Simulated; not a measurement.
| atom | x (Å) | y (Å) | z (Å) |
| --- | --- | --- | --- |
| F | -0.3466 | 0.4483 | -2.3009 |
| H | -0.0855 | 0.3934 | -1.4058 |
| Te | 0.6574 | 0.2725 | 1.0483 |
| H | -0.9009 | 0.2688 | 1.6076 |
| H | 0.6757 | -1.3831 | 1.0508 |

Geometry: PBE0-D4/def2-TZVP; core potentials replace the inner electrons of Te.

Level of theory: RKS PBE0-D4/def2-TZVPPD.

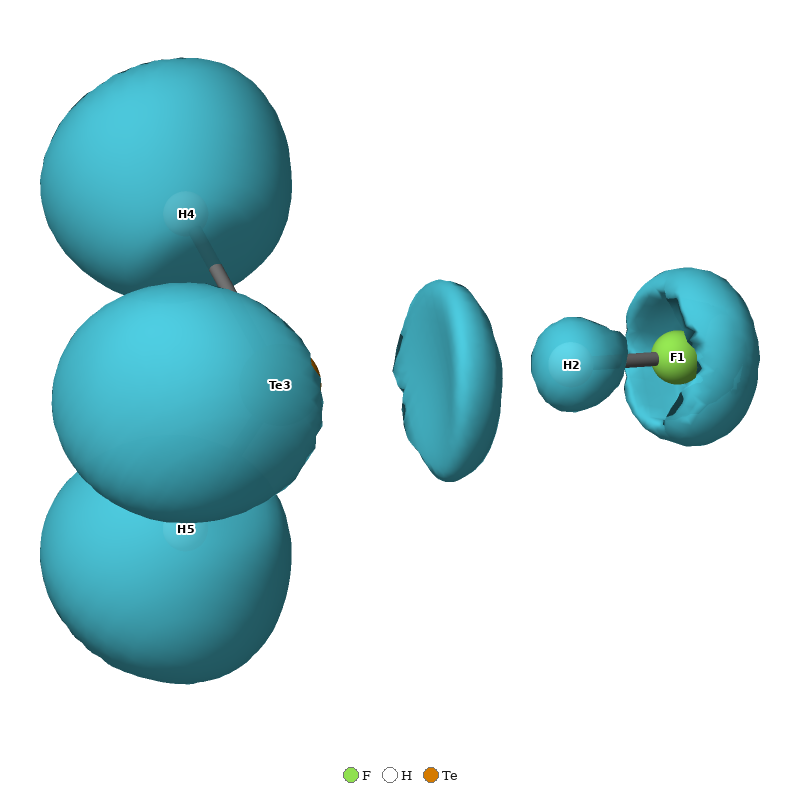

HF···H2Te (SMILES F.[TeH2]). Isosurface of the ELF at 0.85 (cyan), seen at a tilt. Core shells and regions of very low density are left out.

Question: Describe the localisation domains.

Answer: At this value the surface marks out three regions around hydrogen nuclei, two lobes on Te, pointing away from the bonds (lone pairs) and one region wrapped around F (its lone pairs, merged into a ring or cap).

Values along some short contacts:
Te3···H2 (2.57 Å): the ELF dips to about 0.20 between them. F–H (0.93 Å): the ELF climbs to about 1 towards the hydrogen, as it does in any bond to H (an ordinary covalent bond to hydrogen).

Timing: the PBE0-D4/def2-TZVPPD run behind this (5 atoms in its input) needed 1.5 s of wall time on 2 threads of Intel Xeon Platinum 8488C. The command was `dft run in.yaml --threads 2 --pin off --events-out ev --progress --plain --max-ram 5222MiB`. The host was shared with other jobs. The program was a development build.
